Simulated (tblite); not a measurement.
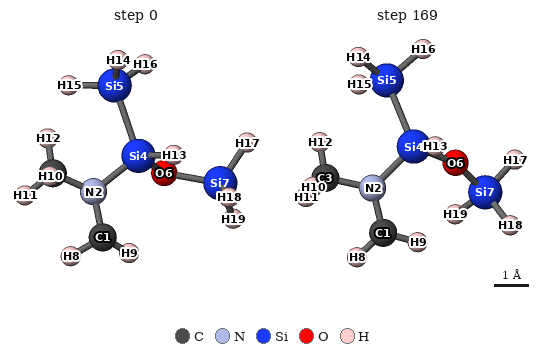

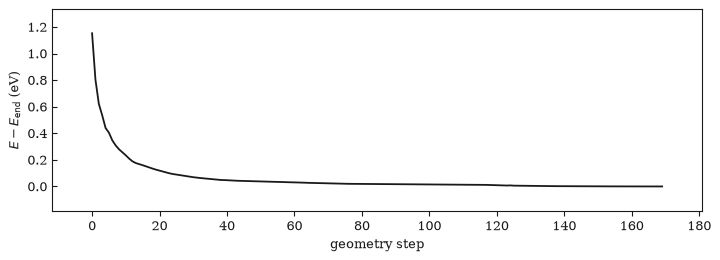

First and last geometry of a relaxation of C$_{2}$H$_{12}$NOSi$_{3}$ (multiplicity 2), with the history of the run. The picture is a ball-and-stick view, seen at a tilt.

All numbers below come from GFN2-xTB geometry optimisation, gas phase (tblite 0.8.0). 

### Read the history and describe the run.

It converged. The largest move after the best rigid fit is that of H19, 1.51 Å. Largest moves by element: H 1.51 Å, O 1.24 Å, Si 0.61 Å, N 0.30 Å, C 0.29 Å. Near-neighbour distances that change, for instance: Si4–Si7 2.856 → 3.199 Å, Si4–O6 1.722 → 1.627 Å, O6–Si7 1.707 → 1.617 Å, Si4–Si5 2.228 → 2.292 Å. Among the angles between lasting bonds that change: Si4–O6–Si7 112.8° → 160.9°, H8–C1–H9 108.1° → 120.7°, N2–C1–H8 106.4° → 119.0°. Among other motions, groups turn about Si4–O6 by about 125°, O6–Si7 by about 115°. After 169 geometry steps the energy has fallen by 1.153 eV. The run took 1.6 s on 1 thread of Arm Neoverse V1, on a shared host.

```tsv
step	E − E(0), eV
0	0.0000
1	-0.3491
2	-0.5309
3	-0.6171
4	-0.7125
5	-0.7483
6	-0.8059
7	-0.8441
8	-0.8733
9	-0.8958
10	-0.9185
18	-1.0187
27	-1.0711
35	-1.0961
43	-1.1096
52	-1.1163
60	-1.1214
69	-1.1291
77	-1.1330
85	-1.1345
94	-1.1368
102	-1.1376
110	-1.1383
119	-1.1428
127	-1.1477
136	-1.1501
144	-1.1512
152	-1.1519
161	-1.1524
169	-1.1526
```
